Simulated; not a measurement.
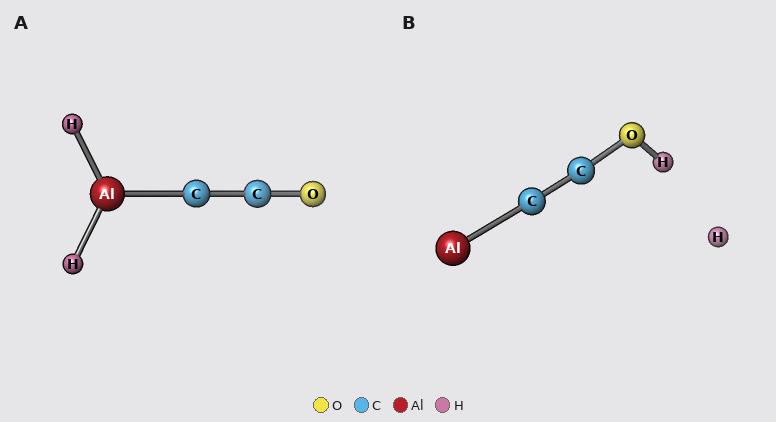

2 stationary structures of one formula. The species is neutral and a spin doublet. Geometries: PBE0-D4/def2-TZVP. Electronic energies: UHF-CCSD(T) (frozen core)/def2-TZVPP, without zero-point energy. No frequency run is at hand to confirm each as a minimum.

Rank them by energy, lowest first.

A is lowest; B lies 2.658 eV above it (Cs).

Give E(B) − E(A) in eV at these levels too: ωB97M-V/def2-TZVPP; PBE0-D4/def2-TZVP; UHF-CCSD(T) (frozen core)/def2-TZVPP; B3LYP-D4/def2-TZVPP; r2SCAN-D4/def2-TZVPP; PBE-D4/def2-TZVPP; PBE0-D4/def2-TZVPP.

```json
{"level": "ωB97M-V/def2-TZVPP", "E(B) − E(A) (eV)": "+2.769"}
{"level": "PBE0-D4/def2-TZVP", "E(B) − E(A) (eV)": "+2.832"}
{"level": "UHF-CCSD(T) (frozen core)/def2-TZVPP", "E(B) − E(A) (eV)": "+2.658"}
{"level": "B3LYP-D4/def2-TZVPP", "E(B) − E(A) (eV)": "+2.905"}
{"level": "r2SCAN-D4/def2-TZVPP", "E(B) − E(A) (eV)": "+3.146"}
{"level": "PBE-D4/def2-TZVPP", "E(B) − E(A) (eV)": "+2.772"}
{"level": "PBE0-D4/def2-TZVPP", "E(B) − E(A) (eV)": "+2.792"}
```

Run times: 14 timed runs behind this (inputs of 6 atoms) took 3.4 s to 4 min of wall time each (median 11 s), on 2 threads of Arm Neoverse V2. Among them: PBE-D4/def2-TZVPP (2 runs), 3.4 to 4.9 s each; PBE0-D4/def2-TZVP (2 runs), 43 s to 4 min each. This isn't a like-for-like benchmark. The hosts were shared, so the times are rough. The program was a development build.
